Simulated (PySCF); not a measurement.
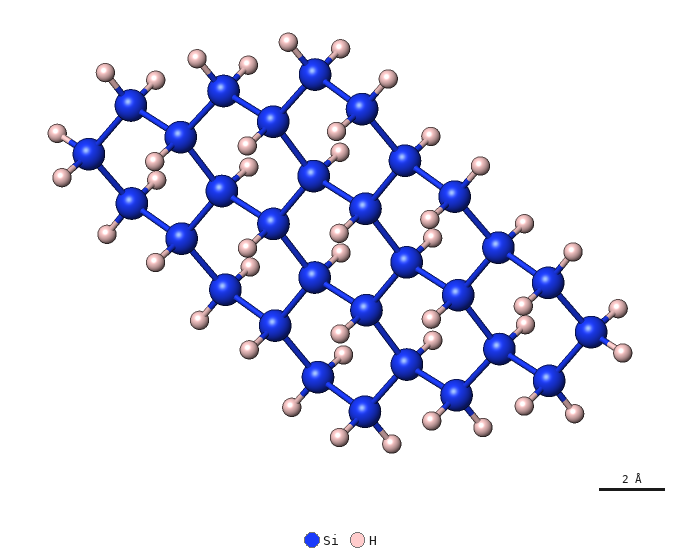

Figure 1. The input geometry (ball-and-stick view, seen at a tilt). Bond lengths as drawn: H–Si 1.47 to 1.49 Å and Si–Si 2.33 to 2.36 Å.

NMR shielding calculation, with input and output: Si$_{30}$H$_{44}$

The run: NMR shielding calculation of Si$_{30}$H$_{44}$. Method and program: GIAO KT3/pcSseg-1 NMR shielding, non-relativistic, gas phase (PySCF 2.14.0).

The geometry comes from this level: GFN2-xTB. Figures and captions count atoms from 1; the log counts them from 0 in places.

Output
```
start: PBE on a coarse grid of 72188 points
cycle   1  E = -8706.5148762956  dE =  1.059e+00  |g| = 4.708e-01  |ddm| = 8.581e+00
cycle   2  E = -8706.5569506613  dE = -4.207e-02  |g| = 2.805e-01  |ddm| = 9.725e-01
cycle   3  E = -8706.5737031749  dE = -1.675e-02  |g| = 1.200e-01  |ddm| = 6.100e-01
cycle   4  E = -8706.5797254188  dE = -6.022e-03  |g| = 2.415e-02  |ddm| = 3.178e-01
cycle   5  E = -8706.5799129367  dE = -1.875e-04  |g| = 1.149e-02  |ddm| = 7.185e-02
cycle   6  E = -8706.5799675501  dE = -5.461e-05  |g| = 3.772e-03  |ddm| = 2.744e-02
final grid: 539726 points
cycle   7  E = -8780.9386300716  dE = -1.624e-01  |g| = 6.575e-01  |ddm| = 1.669e+00
cycle   8  E = -8780.9553470340  dE = -1.672e-02  |g| = 3.092e-01  |ddm| = 7.665e-01
cycle   9  E = -8780.9615325190  dE = -6.185e-03  |g| = 3.722e-02  |ddm| = 3.227e-01
cycle  10  E = -8780.9620739043  dE = -5.414e-04  |g| = 9.568e-03  |ddm| = 8.638e-02
cycle  11  E = -8780.9621077986  dE = -3.389e-05  |g| = 2.313e-03  |ddm| = 2.433e-02
cycle  12  E = -8780.9621065466  dE =  1.252e-06  |g| = 1.021e-03  |ddm| = 7.530e-03
cycle  13  E = -8780.9621194023  dE = -1.286e-05  |g| = 3.905e-04  |ddm| = 3.489e-03
cycle  14  E = -8780.9621102302  dE =  9.172e-06  |g| = 9.451e-05  |ddm| = 9.894e-04
converged SCF energy = -8780.9621102302

GIAO shielding tensors (ppm)
atom      isotropic    diamagn.    paramagn.     s11        s22        s33       span
  0 Si     458.557     889.274    -430.717    410.866    480.133    484.673     73.807
  1 Si     469.403     888.045    -418.641    434.051    484.107    490.052     56.001
  2 Si     463.907     884.461    -420.554    433.604    468.848    489.269     55.665
  3 Si     470.387     887.429    -417.042    437.048    484.268    489.845     52.797
  4 Si     463.474     888.440    -424.966    419.891    484.923    485.608     65.717
  5 Si     455.212     889.208    -433.996    408.376    477.849    479.411     71.036
  6 Si     470.364     887.393    -417.029    437.389    484.036    489.667     52.277
  7 Si     463.855     884.476    -420.621    433.429    468.721    489.415     55.986
  8 Si     469.457     888.047    -418.589    434.228    484.175    489.970     55.742
  9 Si     458.458     889.294    -430.836    410.595    480.244    484.536     73.941
 10 Si     454.988     889.196    -434.208    408.244    477.750    478.969     70.725
 11 Si     463.681     888.435    -424.755    420.113    484.896    486.033     65.919
 12 Si     470.395     887.423    -417.028    437.099    484.312    489.775     52.676
 13 Si     458.651     889.297    -430.647    410.776    480.437    484.740     73.965
 14 Si     469.277     888.049    -418.772    433.942    484.130    489.758     55.816
 15 Si     463.733     884.479    -420.746    433.468    468.626    489.106     55.638
 16 Si     468.476     882.786    -414.311    444.478    468.845    492.104     47.626
 17 Si     472.491     881.903    -409.412    450.885    476.702    489.886     39.001
 18 Si     468.478     882.764    -414.286    444.671    468.419    492.345     47.674
 19 Si     470.164     887.407    -417.243    437.222    483.858    489.413     52.191
 20 Si     458.654     889.283    -430.629    410.696    480.474    484.791     74.095
 21 Si     469.512     888.036    -418.525    434.378    484.144    490.013     55.635
 22 Si     466.391     884.506    -418.115    444.142    465.302    489.727     45.585
 23 Si     466.329     884.508    -418.179    444.282    465.190    489.515     45.233
 24 Si     466.164     884.499    -418.336    443.915    465.175    489.401     45.486
 25 Si     466.317     884.506    -418.189    444.128    465.322    489.501     45.373
 26 Si     472.353     881.880    -409.527    450.840    476.487    489.732     38.891
 27 Si     468.452     882.750    -414.298    444.611    468.470    492.276     47.665
 28 Si     468.397     882.787    -414.390    444.512    468.581    492.098     47.585
 29 Si     463.714     884.446    -420.732    433.294    468.358    489.490     56.196
 30 H       27.731      38.002     -10.270     26.652     27.405     29.136      2.484
 31 H       27.988      35.254      -7.267     25.739     27.306     30.917      5.178
 32 H       28.125      32.664      -4.539     24.744     27.616     32.016      7.272
 33 H       28.130      31.050      -2.920     22.355     27.291     34.744     12.389
 34 H       28.041      34.501      -6.460     25.480     27.448     31.195      5.714
 35 H       27.864      36.869      -9.006     26.391     27.519     29.681      3.291
 36 H       27.668      38.018     -10.350     26.511     27.468     29.026      2.515
 37 H       28.043      34.480      -6.437     25.476     27.440     31.212      5.736
 38 H       28.125      32.693      -4.568     24.743     27.618     32.014      7.271
 39 H       28.128      31.084      -2.956     22.353     27.288     34.742     12.389
 40 H       27.992      35.259      -7.267     25.742     27.305     30.930      5.188
 41 H       27.729      38.018     -10.289     26.656     27.405     29.125      2.468
 42 H       27.664      38.008     -10.344     26.502     27.464     29.026      2.525
 43 H       27.865      36.873      -9.008     26.400     27.520     29.674      3.274
 44 H       28.044      34.491      -6.448     25.477     27.446     31.208      5.731
 45 H       27.732      38.018     -10.286     26.656     27.413     29.127      2.471
 46 H       27.985      35.255      -7.270     25.737     27.299     30.919      5.181
 47 H       28.121      32.685      -4.564     24.745     27.615     32.005      7.260
 48 H       28.126      31.070      -2.944     22.356     27.286     34.735     12.379
 49 H       28.206      29.827      -1.621     25.122     26.778     32.717      7.595
 50 H       28.101      27.880       0.221     22.941     26.412     34.949     12.008
 51 H       28.179      29.336      -1.157     25.169     26.336     33.033      7.864
 52 H       28.015      25.977       2.038     23.452     24.954     35.637     12.185
 53 H       28.204      29.825      -1.621     25.123     26.773     32.714      7.591
 54 H       28.098      27.871       0.227     22.940     26.409     34.944     12.004
 55 H       28.038      34.494      -6.455     25.477     27.439     31.199      5.722
 56 H       27.733      38.016     -10.283     26.656     27.408     29.133      2.478
 57 H       27.993      35.253      -7.260     25.742     27.305     30.932      5.190
 58 H       28.127      32.047      -3.920     25.383     26.488     32.511      7.128
 59 H       28.052      29.944      -1.892     22.857     26.237     35.061     12.204
 60 H       28.126      32.040      -3.914     25.382     26.488     32.507      7.125
 61 H       28.052      29.937      -1.885     22.863     26.236     35.056     12.193
 62 H       28.121      32.042      -3.921     25.377     26.486     32.500      7.123
 63 H       28.045      29.941      -1.896     22.854     26.232     35.048     12.195
 64 H       28.127      32.040      -3.913     25.386     26.488     32.507      7.121
 65 H       28.050      29.928      -1.878     22.860     26.235     35.057     12.197
 66 H       28.173      29.314      -1.140     25.163     26.327     33.030      7.866
 67 H       28.010      25.959       2.051     23.452     24.951     35.628     12.176
 68 H       28.203      29.813      -1.610     25.123     26.774     32.714      7.591
 69 H       28.097      27.859       0.238     22.939     26.409     34.943     12.004
 70 H       28.202      29.829      -1.627     25.122     26.777     32.708      7.586
 71 H       28.097      27.878       0.219     22.942     26.410     34.941     11.999
 72 H       28.121      32.669      -4.548     24.734     27.612     32.017      7.283
 73 H       28.122      31.060      -2.938     22.352     27.283     34.731     12.379
```

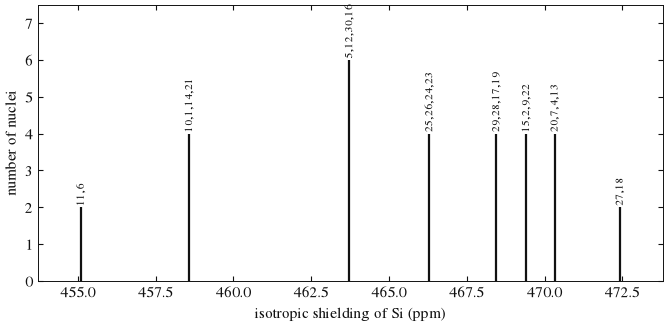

Figure 2. Isotropic shieldings of the silicon nuclei in this fixed geometry, labelled by atom number; shielding grows to the right, so chemical shift grows to the left. The least shielded is Si11 (455.0 ppm), the most shielded Si18 (472.5 ppm).

This output came from the following input.

The input
```
{"job": {"kind": "nmr", "xc": "KT3", "basis": "pcSseg-1", "pop": false}, "charge": 0, "multiplicity": 1}
Si    -1.979901     1.141155    -0.273398
Si    -3.965140     2.300960     0.263699
Si    -5.864683     1.088446    -0.341881
Si    -5.961227    -1.157527     0.281399
Si    -3.969363    -2.291534    -0.267827
Si    -1.987621    -1.147143     0.286924
Si     3.983555     4.583228    -0.282996
Si     1.991181     5.623468     0.341718
Si    -0.009099     4.585235    -0.264070
Si     0.001525     2.286798     0.271438
Si     1.987113     1.147698    -0.290094
Si     3.969337     2.291251     0.265371
Si     5.961224     1.158948    -0.282606
Si     1.981108    -1.141035     0.270560
Si     3.965226    -2.300375    -0.264842
Si     5.865131    -1.086625     0.342346
Si    -7.883500    -2.344401    -0.328193
Si    -7.900060    -4.560866     0.374562
Si    -5.971843    -5.654452    -0.328156
Si    -3.983280    -4.583157     0.284083
Si    -0.001965    -2.284662    -0.272275
Si     0.011049    -4.583207     0.265226
Si     1.990873    -5.664287    -0.352311
Si     3.910235    -4.556127     0.354870
Si    -1.991089     5.664915     0.354902
Si    -3.910926     4.556570    -0.353296
Si     7.900598     4.561799    -0.372241
Si     5.971432     5.654686     0.330525
Si     7.883584     2.344272     0.329591
Si    -1.989418    -5.623008    -0.339819
H     -1.971839     1.128212    -1.765187
H     -3.956758     2.306779     1.751422
H     -5.930750     1.117983    -1.814322
H     -7.092997     1.795015     0.062606
H     -5.950155    -1.163177     1.768676
H     -3.949347    -2.279818    -1.759691
H     -1.977200    -1.141415     1.778007
H      3.983984     4.573718    -1.770295
H      1.997729     5.694382     1.814047
H      1.991077     7.040781    -0.061370
H     -0.019463     4.581103    -1.751739
H      0.010278     2.270272     1.763233
H      1.978340     1.141959    -1.781433
H      3.949712     2.280066     1.757260
H      5.952543     1.163138    -1.769661
H      1.971106    -1.126286     1.762266
H      3.957685    -2.306877    -1.752658
H      5.928605    -1.115594     1.815078
H      7.092971    -1.795379    -0.060509
H     -7.938329    -2.333107    -1.800978
H     -9.103132    -1.613812     0.053975
H     -7.933360    -4.580382     1.846809
H     -9.134004    -5.273884     0.004668
H     -5.989804    -5.708574    -1.801105
H     -5.947117    -7.076420     0.052614
H     -3.983398    -4.570223     1.771596
H     -0.009004    -2.271578    -1.763918
H      0.020176    -4.578210     1.752895
H      2.011649    -5.732345    -1.824570
H      1.971117    -7.082479     0.048385
H      3.958666    -4.606621     1.827454
H      5.148988    -5.247387    -0.045710
H     -2.010385     5.730652     1.827619
H     -1.971410     7.083847    -0.044939
H     -3.957584     4.608949    -1.825704
H     -5.149169     5.248958     0.047083
H      7.936024     4.582365    -1.844768
H      9.134804     5.273429     0.000443
H      5.988744     5.707691     1.803466
H      5.948072     7.076807    -0.049878
H      7.937745     2.331864     1.802668
H      9.102899     1.612314    -0.051976
H     -1.996361    -5.698335    -1.812269
H     -1.991381    -7.039942     0.065806
```

The first line tells a small driver script what to run in PySCF; the rest is the geometry in Å.

Command:
```bash
OMP_NUM_THREADS=8 python <driver script> task.json out
```

Key numbers

- outcome: converged
- total energy: −8780.962110 hartree
- HOMO: −6.27 eV
- LUMO: −2.53 eV
- dipole moment: 0.01 D
- isotropic shielding, Si: 455.0 to 472.5 ppm
- isotropic shielding, H: 27.7 to 28.2 ppm
- hardware: 8 CPU threads, shared host
- wall time: 36 s (CPU time 3 min)
- peak memory: 3.2 GiB

Hardware used: 8 threads of Arm Neoverse V1. The machine was shared with other jobs.
